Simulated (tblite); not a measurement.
# B2PH4Cl (SMILES BPBCl) at GFN1-xTB

Aim: the vertical singlet–triplet gap of B2PH4Cl at GFN1-xTB, from 2 runs. The job is set up through a Python script.

Program for the calculation: tblite 0.8.0.

22 further runs of the same task are left out: 22 set aside as unsound or not needed.

## 1. Starting point

B2PH4Cl: 8 atoms, total charge 0, spin state singlet. SMILES: `BPBCl`. The shape is that of a GFN2-xTB optimisation. This is one conformer, not always the lowest.

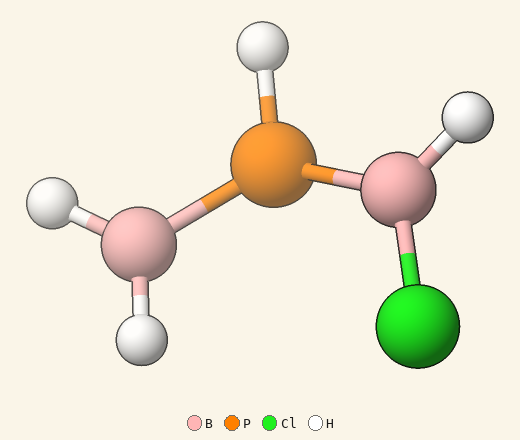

The structure, seen from a chosen angle (boron pink, phosphorus orange, chlorine green, hydrogen white).

## 2. Energy and gradient at GFN1-xTB

Contents of xtb_job.py:

```python
"""GFN1-xTB energy and gradient"""
import json
import numpy as np
from tblite.interface import Calculator
from tblite.interface import symbols_to_numbers

geometry = """
B     -0.841140     1.268500     0.549050
P      0.321730     0.379390    -0.499410
B      0.585540    -1.423570    -0.405720
Cl    -0.710910    -2.412540     0.109840
H     -1.779300     0.695970     0.947550
H     -0.679730     2.404070     0.767210
H      1.514220     1.017960    -0.735280
H      1.589590    -1.929770    -0.733230
"""
lines = [l.split() for l in geometry.strip().splitlines()]
symbols = [l[0] for l in lines]
numbers = np.array(symbols_to_numbers(symbols))
positions = np.array([l[1:4] for l in lines], float) / 0.529177210903

tb = Calculator("GFN1-xTB", numbers, positions, charge=0, uhf=0)
tb.set("accuracy", 0.1)
tb.add("spin-polarization", 1.0)
sp = tb.singlepoint()

print(f"E(total): {sp.get('energy') * 627.5095:.8f} kcal/mol")
eps = np.atleast_2d(sp.get("orbital-energies")) * 27.211386
occ = np.atleast_2d(sp.get("orbital-occupations"))
filled = occ.sum(axis=0) if eps.shape[0] == 1 else occ[0]
homo = np.nonzero(filled > 0.5)[0].max()
print("  MO   occupation   energy/eV")
for i in range(max(0, homo - 4), min(eps.shape[1], homo + 5)):
    print(f"{i + 1:4d} {filled[i]:10.4f} {eps[0, i]:12.4f}")
mu = sp.get("dipole") * 2.541746
print(f"Dipole moment: {np.linalg.norm(mu):.4f} D, components " + " ".join(f"{c:.4f}" for c in mu))
q = sp.get("charges")
g = sp.get("gradient")
print("atom     charge      dE/dx        dE/dy        dE/dz   (Eh/bohr)")
for i, s in enumerate(symbols):
    print(f"{s:<2}{i + 1:<3} {q[i]:9.4f} {g[i, 0]:12.7f} {g[i, 1]:12.7f} {g[i, 2]:12.7f}")
print(f"gradient norm {np.linalg.norm(g):.6f} Eh/bohr")
out = {k: np.asarray(sp.get(k)).tolist() for k in ("energy", "gradient", "charges", "dipole", "orbital-energies", "orbital-occupations")}
out.update(symbols=symbols, positions=(positions * 0.529177210903).tolist())
json.dump(out, open("results.json", "w"))
```

On the command line:

```
$ python xtb_job.py
```

Log:

```text
------------------------------------------------------------
  cycle        total energy    energy error   density error
------------------------------------------------------------
      1     -11.78639805299  -1.1894998E+01   3.2639349E-01
      2     -11.79582930741  -9.4312544E-03   1.9334715E-01
      3     -11.79277516571   3.0541417E-03   3.9943930E-02
      4     -11.79461327447  -1.8381088E-03   1.5603880E-02
      5     -11.79640736753  -1.7940931E-03   7.6161221E-03
      6     -11.79671264723  -3.0527970E-04   5.8935330E-04
      7     -11.79671304848  -4.0124613E-07   4.6075875E-04
      8     -11.79671366362  -6.1513882E-07   4.3075872E-05
      9     -11.79671366680  -3.1844465E-09   1.3512901E-05
     10     -11.79671366732  -5.2193627E-10   4.5497926E-06
     11     -11.79671366740  -7.3423934E-11   1.4340147E-07
------------------------------------------------------------

 total:                                   0.018 sec
E(total): -7402.54989507 kcal/mol
  MO   occupation   energy/eV
   7     1.0000     -13.3233
   8     1.0000     -12.9414
   9     1.0000     -12.5036
  10     1.0000     -11.6828
  11     1.0000     -10.8929
  12     0.0000      -7.9414
  13     0.0000      -6.4033
  14     0.0000      -3.9049
  15     0.0000      -3.7623
Dipole moment: 1.8867 D, components 1.6305 0.8059 -0.5014
atom     charge      dE/dx        dE/dy        dE/dz   (Eh/bohr)
B 1      0.1528   -0.0037578    0.0004545   -0.0052277
P 2     -0.0878   -0.0006929   -0.0033406    0.0110099
B 3      0.2593   -0.0137392   -0.0060963    0.0013031
Cl4     -0.1602    0.0184851    0.0135829   -0.0065702
H 5     -0.0690    0.0064285    0.0021014   -0.0013280
H 6     -0.0715    0.0011228   -0.0079808   -0.0006286
H 7      0.0539   -0.0010544   -0.0013823   -0.0018685
H 8     -0.0777   -0.0067921    0.0026612    0.0033100
gradient norm 0.033986 Eh/bohr
```

Wall time 0.19 s (1 thread of Intel Xeon at 2.70GHz, shared host).

## 3. The triplet

Contents of calc.py:

```python
import json
import numpy as np
from tblite.interface import Calculator

symbols = ["B", "P", "B", "Cl", "H", "H", "H", "H"]
numbers = np.array([5, 15, 5, 17, 1, 1, 1, 1])
positions = np.array([  # bohr
    [-1.589524, 2.397118, 1.037554],
    [0.607982, 0.716943, -0.943748],
    [1.106510, -2.690157, -0.766700],
    [-1.343425, -4.559040, 0.207568],
    [-3.362390, 1.315193, 1.790610],
    [-1.284504, 4.543034, 1.449817],
    [2.861461, 1.923666, -1.389478],
    [3.003890, -3.646737, -1.385604],
])

tb = Calculator("GFN1-xTB", numbers, positions, charge=0, uhf=2)
tb.set("verbosity", 0)
tb.set("accuracy", 0.1)
tb.add("spin-polarization", 1.0)
res = tb.singlepoint()

print(f"Energy: {res.get('energy'):.8f} Eh")
eps = np.atleast_2d(res.get("orbital-energies")) * 27.211386
occ = np.atleast_2d(res.get("orbital-occupations"))
filled = occ.sum(axis=0) if eps.shape[0] == 1 else occ[0]
homo = np.nonzero(filled > 0.5)[0].max()
print("  MO   occupation   energy/eV")
for i in range(max(0, homo - 4), min(eps.shape[1], homo + 5)):
    print(f"{i + 1:4d} {filled[i]:10.4f} {eps[0, i]:12.4f}")
mu = res.get("dipole") * 2.541746
print(f"dipole: {np.linalg.norm(mu):.4f} D, components " + " ".join(f"{c:.4f}" for c in mu))
q = res.get("charges")
g = res.get("gradient")
print("atom     charge      dE/dx        dE/dy        dE/dz   (Eh/bohr)")
for i, s in enumerate(symbols):
    print(f"{s:<2}{i + 1:<3} {q[i]:9.4f} {g[i, 0]:12.7f} {g[i, 1]:12.7f} {g[i, 2]:12.7f}")
print(f"gradient norm {np.linalg.norm(g):.6f} Eh/bohr")
out = {k: np.asarray(res.get(k)).tolist() for k in ("energy", "gradient", "charges", "dipole", "orbital-energies", "orbital-occupations")}
out.update(symbols=symbols, positions=(positions * 0.529177210903).tolist())
json.dump(out, open("results.json", "w"))
```

On the command line:

```
$ python calc.py
```

Log:

```text
Energy: -11.68884388 Eh
  MO   occupation   energy/eV
   8     1.0000     -13.1659
   9     1.0000     -12.4469
  10     1.0000     -11.9197
  11     1.0000     -11.7130
  12     1.0000      -8.1465
  13     0.0000      -6.8119
  14     0.0000      -4.7908
  15     0.0000      -4.1363
  16     0.0000      -3.7454
dipole: 2.8948 D, components 2.2479 1.0900 -1.4624
atom     charge      dE/dx        dE/dy        dE/dz   (Eh/bohr)
B 1      0.0297    0.0190134   -0.0214355   -0.0186689
P 2      0.0710   -0.0101026    0.0038897    0.0141225
B 3      0.1744   -0.0300297    0.0073465    0.0080783
Cl4     -0.1419    0.0267592    0.0150614   -0.0095335
H 5     -0.0592    0.0052890    0.0044590   -0.0008227
H 6     -0.0656   -0.0003406   -0.0085175    0.0003884
H 7      0.0673   -0.0041079   -0.0027873    0.0007225
H 8     -0.0756   -0.0064807    0.0019837    0.0057133
gradient norm 0.061368 Eh/bohr
```

It took 0.27 s on 1 thread of Intel Xeon at 2.70GHz, shared host.

## 4. Results

Level: GFN1-xTB.

| quantity | value |
| --- | --- |
| singlet: total energy | -11.79671 Eh |
| singlet: dipole moment | 1.89 D |
| singlet: HOMO energy | -10.89 eV |
| singlet: LUMO energy | -7.94 eV |
| singlet: HOMO–LUMO gap | 2.95 eV |
| singlet: largest force on an atom | 1.227 eV/Å |
| triplet: total energy | -11.68884 Eh |
| triplet: dipole moment | 2.89 D |
| triplet: HOMO energy (as the program lists it) | -8.15 eV |
| triplet: LUMO energy (as the program lists it) | -6.81 eV |
| triplet: largest force on an atom | 1.759 eV/Å |
| vertical energy of the triplet above the singlet | 2.935 eV |

What this shows: At this shape the triplet lies 2.94 eV (283 kJ/mol) above the singlet. The largest force (singlet) is 1.23 eV/Å: the shape isn't a stationary point for this species at this level. Mulliken charges (singlet) run from -0.16 on Cl4 to +0.26 on B3. Mulliken charges (triplet) run from -0.14 on Cl4 to +0.17 on B3.
